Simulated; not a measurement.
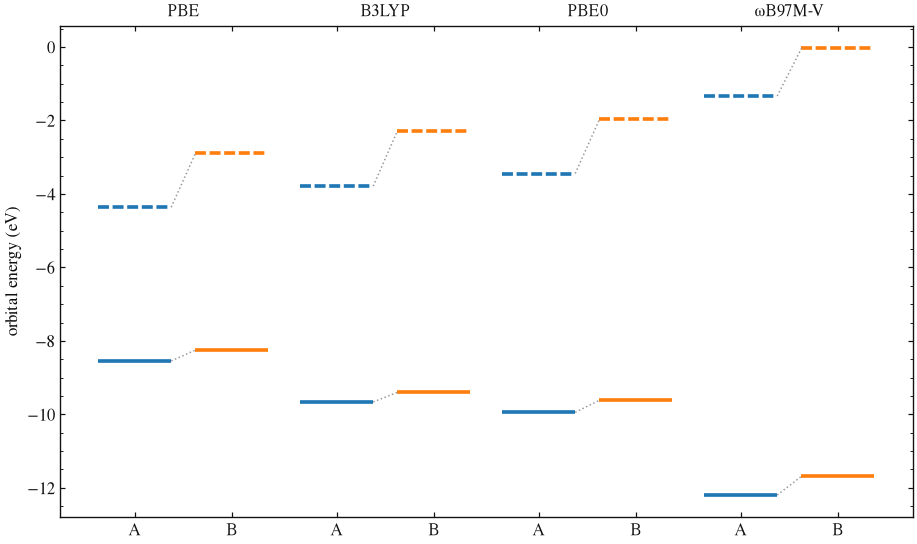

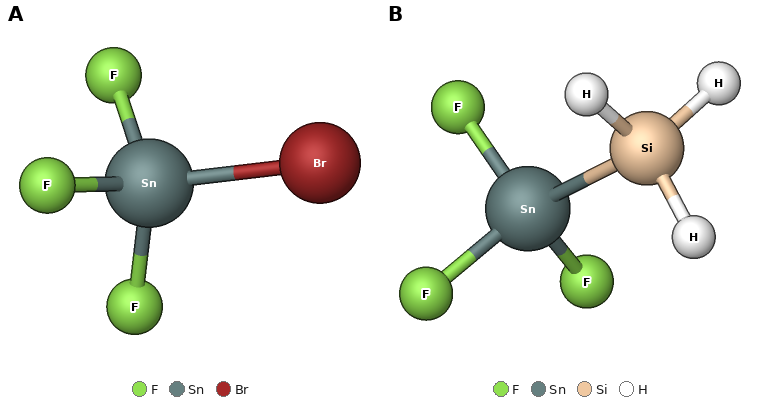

One change: A, SnBrF₃ (SMILES [F][Sn]([F])([F])[Br]), becomes B, SnSiH₃F₃ (SMILES [F][Sn]([F])([F])[SiH3]). Br on Sn is replaced by SiH₃. HOMO (solid) and LUMO (dashed) computed in def2-TZVPP at PBE0-D4/def2-TZVP geometries, both minima by their frequencies, gas phase.

**What does the change do to HOMO and LUMO?**

PBE: the HOMO rises by 0.30 eV, the LUMO rises by 1.47 eV, and the separation goes from 4.18 to 5.35 eV. B3LYP: the HOMO rises by 0.26 eV, the LUMO rises by 1.51 eV, and the separation goes from 5.87 to 7.12 eV. PBE0: the HOMO rises by 0.33 eV, the LUMO rises by 1.47 eV, and the separation goes from 6.50 to 7.64 eV. ωB97M-V: the HOMO rises by 0.51 eV, the LUMO rises by 1.30 eV, and the separation goes from 10.86 to 11.65 eV.

**Do the functionals agree on the effect?**

They agree on the direction for both levels; the HOMO shift lies between 0.26 and 0.51 eV and the LUMO shift between 1.30 and 1.51 eV, while the separations themselves differ by up to 6.7 eV between functionals.

Note: core potentials past krypton; spin-orbit coupling is left out, and with Sn it can shift these values.
